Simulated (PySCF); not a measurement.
Single-point calculation, with input and output: WN6H12 (charge −1)

WN6H12, charge −1, multiplicity 4, computed with UKS TPSS, W def2-SVP with ECP60, N def2-SVP, H def2-SVP; non-relativistic Hamiltonian with a scalar-relativistic core potential; density fitting (PySCF 2.14.0).

The run did not end well. It belongs to a series of runs on one base structure; here: multiplicity 4 at the relaxed geometry.

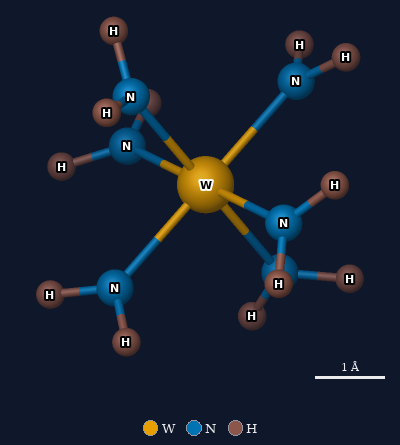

Figure 1. The input geometry (ball-and-stick view, seen at a tilt). Sticks mark near contacts.

**What the run reported**

| quantity | value |
| --- | --- |
| outcome | not converged |
| hardware | 4 threads of Arm Neoverse V2, 24 GiB of memory available, shared host |
| wall time | 3 min (CPU time 12 min) |
| peak memory | 5.1 GiB |

The run did not converge. Its last values are not results. The SCF reached its limit of 55 cycles.

**Input**
```python
mol = gto.M(atom='''
W      0.00000     0.00000    -0.00000
N     -0.00000    -0.00000     2.05291
H      0.20721     0.80476     2.65626
H     -0.20721    -0.80476     2.65626
N     -0.00000     0.00000    -2.05291
H      0.20721    -0.80476    -2.65626
H     -0.20721     0.80476    -2.65626
N      2.08496    -0.00000    -0.00000
H      2.67158    -0.59254     0.59254
H      2.67158     0.59254    -0.59254
N      0.00000     2.05291     0.00000
H      0.20721     2.65626     0.80476
H     -0.20721     2.65626    -0.80476
N     -2.08496     0.00000    -0.00000
H     -2.67158     0.59254     0.59254
H     -2.67158    -0.59254    -0.59254
N     -0.00000    -2.05291    -0.00000
H     -0.20721    -2.65626     0.80476
H      0.20721    -2.65626    -0.80476''',
    basis={'W': 'def2-SVP', 'N': 'def2-SVP', 'H': 'def2-SVP'},
    ecp={'W': 'def2-SVP'},
    charge=-1, spin=3)
mf = dft.UKS(mol, xc='TPSS')
mf.grids.atom_grid = (50, 194)  # f atoms: at least (60, 302), unpruned
mf = mf.density_fit()  # W def2-universal-JKFIT, N def2-universal-JKFIT, H def2-universal-JKFIT
mf.conv_tol = 1e-08; mf.max_cycle = 55
mf.kernel(dm0)
```

The script is an equivalent of the set-up of the self-consistent field. The run itself was carried out by a driver, which started from the orbitals of the step before it where there was one and computed the further properties.

Launched with:
```bash
OMP_NUM_THREADS=4 python <driver script>
```

**Log**
```
init E= -414.682079558392
cycle= 1 E= -398.883383914129  delta_E= 15.8  |g|= 2.72  |ddm|= 3.99
cycle= 2 E= -383.874202481264  delta_E=   15  |g|= 5.47  |ddm|=  9.7
cycle= 3 E= -400.986184702662  delta_E= -17.1  |g|=  1.5  |ddm|= 8.88
cycle= 4 E= -401.545351966197  delta_E= -0.559  |g|= 1.35  |ddm|= 4.81
cycle= 5 E= -402.416493879203  delta_E= -0.871  |g|= 0.607  |ddm|= 2.16
cycle= 6 E= -402.4523827508  delta_E= -0.0359  |g|= 0.521  |ddm|= 1.99
cycle= 7 E= -402.497688439654  delta_E= -0.0453  |g|= 0.436  |ddm|= 1.47
cycle= 8 E= -402.542456749964  delta_E= -0.0448  |g|= 0.331  |ddm|= 1.71
cycle= 9 E= -402.565680665172  delta_E= -0.0232  |g|= 0.258  |ddm|= 1.96
cycle= 10 E= -402.588863170114  delta_E= -0.0232  |g|= 0.19  |ddm|= 1.44
cycle= 11 E= -402.593843069723  delta_E= -0.00498  |g|= 0.171  |ddm|= 0.786
cycle= 12 E= -402.57943954199  delta_E= 0.0144  |g|= 0.225  |ddm|= 0.979
cycle= 13 E= -402.588739749172  delta_E= -0.0093  |g|= 0.196  |ddm|= 0.141
cycle= 14 E= -402.586644311934  delta_E= 0.0021  |g|= 0.204  |ddm|= 0.15
cycle= 15 E= -402.588094708815  delta_E= -0.00145  |g|=  0.2  |ddm|= 0.0732
cycle= 16 E= -402.587922390422  delta_E= 0.000172  |g|=  0.2  |ddm|= 0.0173
cycle= 17 E= -402.587333173686  delta_E= 0.000589  |g|= 0.202  |ddm|= 0.0175
cycle= 18 E= -402.59524421474  delta_E= -0.00791  |g|= 0.173  |ddm|= 0.0824
cycle= 19 E= -402.597218669934  delta_E= -0.00197  |g|= 0.161  |ddm|= 0.0562
cycle= 20 E= -402.563018011793  delta_E= 0.0342  |g|= 0.268  |ddm|= 0.981
cycle= 21 E= -402.558438012813  delta_E= 0.00458  |g|= 0.28  |ddm|= 0.043
...
cycle= 35 E= -402.610290857992  delta_E= 0.000685  |g|= 0.107  |ddm|= 0.0436
cycle= 36 E= -402.609344841641  delta_E= 0.000946  |g|= 0.113  |ddm|= 0.0354
cycle= 37 E= -402.607758164162  delta_E= 0.00159  |g|= 0.124  |ddm|= 0.0317
cycle= 38 E= -402.611308813794  delta_E= -0.00355  |g|= 0.0938  |ddm|= 0.0499
cycle= 39 E= -402.612751605464  delta_E= -0.00144  |g|= 0.08  |ddm|= 0.0262
cycle= 40 E= -402.614068575829  delta_E= -0.00132  |g|= 0.0654  |ddm|= 0.0246
cycle= 41 E= -402.615071274591  delta_E= -0.001  |g|= 0.052  |ddm|= 0.0217
cycle= 42 E= -402.615750098948  delta_E= -0.000679  |g|= 0.0412  |ddm|= 0.0193
cycle= 43 E= -402.616593749633  delta_E= -0.000844  |g|= 0.0207  |ddm|= 0.0315
cycle= 44 E= -402.616947476975  delta_E= -0.000354  |g|= 0.00582  |ddm|= 0.0277
cycle= 45 E= -402.617024487937  delta_E= -7.7e-05  |g|= 0.00842  |ddm|= 0.0264
cycle= 46 E= -402.617068845101  delta_E= -4.44e-05  |g|= 0.00876  |ddm|= 0.0213
cycle= 47 E= -402.617116886724  delta_E= -4.8e-05  |g|= 0.00641  |ddm|= 0.0177
cycle= 48 E= -402.617153960048  delta_E= -3.71e-05  |g|= 0.00303  |ddm|= 0.0152
cycle= 49 E= -402.617171655416  delta_E= -1.77e-05  |g|= 0.0011  |ddm|= 0.0118
cycle= 50 E= -402.617179852641  delta_E= -8.2e-06  |g|= 0.00225  |ddm|= 0.0113
cycle= 51 E= -402.617183986847  delta_E= -4.13e-06  |g|= 0.00336  |ddm|= 0.00947
cycle= 52 E= -402.617186835444  delta_E= -2.85e-06  |g|= 0.00425  |ddm|= 0.00911
cycle= 53 E= -402.617198085438  delta_E= -1.12e-05  |g|= 0.00309  |ddm|= 0.00942
cycle= 54 E= -402.617205573377  delta_E= -7.49e-06  |g|= 0.00208  |ddm|= 0.00678
cycle= 55 E= -402.617209705745  delta_E= -4.13e-06  |g|= 0.00228  |ddm|= 0.00757
```

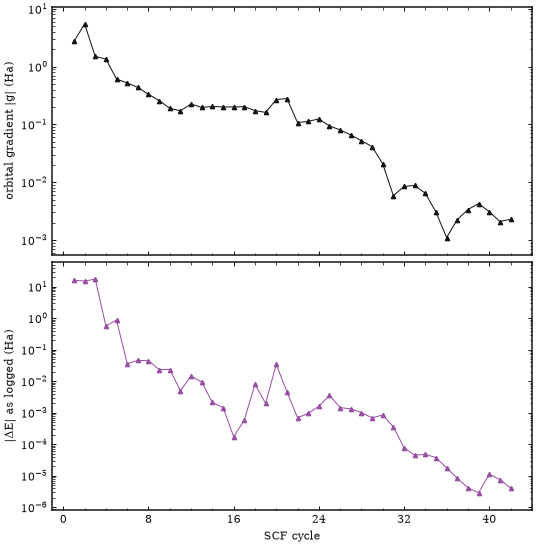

Figure 2. Convergence of the self-consistent field: orbital gradient |g| and size of the energy change against the SCF cycle. All cycles printed in the log are drawn one after another.

```
SCF not converged.
```
